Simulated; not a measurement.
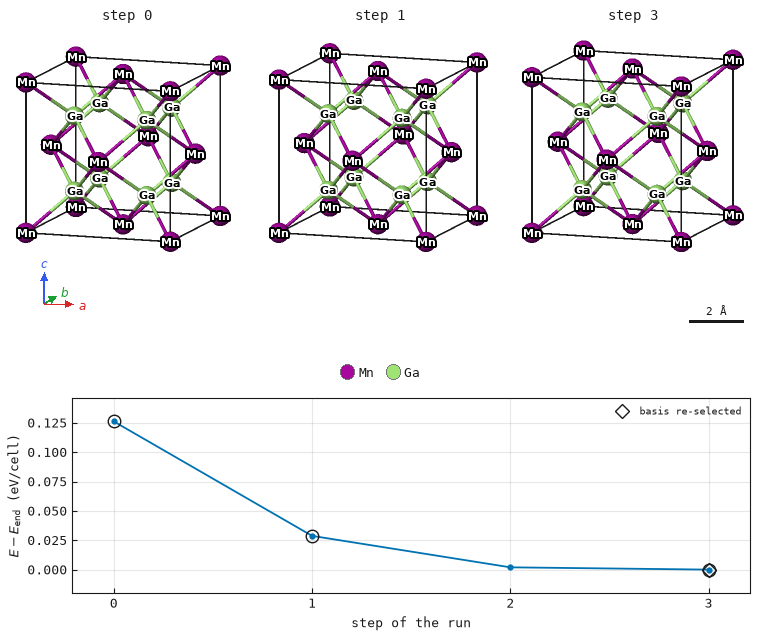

Frames of a relaxation of a crystal of MnGa2 (built on the fluorite_225 type) (coarse preliminary run), marked on the history of the run. A ball-and-stick model of the conventional cell (4 times the calculation's cell), seen slightly off an axis. Lengths and directions refer to the drawn axes.

Case: fluorite type (Fm-3m, No. 225).

Theory: DFT PBE, scalar-relativistic, plane waves, PAW. Set-up: plane-wave cutoff 420 eV; k-point mesh 6 × 6 × 6; occupations gaussian; smearing width 0.1 eV; collinear spin; cell and atoms relaxed; force threshold 0.04 eV/Å; at most 70 steps.

Q: Describe the path.

A: No atom moves by more than 0.005 Å relative to the cell. The volume changes by +10.7 %, with a = b = c 5.735 → 5.933 Å (+3.5 %). Some distances before and after: Ga–Mn 2.483 → 2.569 Å. The space group stays Fm-3m (No. 225). After 2 accepted moves (3 points after the start) the energy has fallen by 0.126 eV per cell of the calculation. All forces vanish by symmetry, so only the cell relaxes. Pressure: 8.37 GPa at the start and 0.16 GPa at the end. The SCF was repeated once at an unchanged geometry on a basis and grid sized afresh for the cell, which shifted the energy by 2.0 meV per cell of the calculation at most. From step 0 to 1: volume +5.7 %, energy −97.4 meV per cell of the calculation. From step 1 to 3: volume +4.7 %, energy −28.7 meV per cell of the calculation.

Timing: the PBE cell relaxation behind this (3 atoms in its input) needed 6.5 s (wall time) on one thread of Intel Xeon 6975P-C (Granite Rapids), with a peak memory of 0.4 GiB. Command: `dft run input.yaml --threads 1 --pin off --max-ram 2560MiB --backend cpu --events-out ev --progress --plain --runs-dir out`. The host was shared with other jobs. The program was a development build.
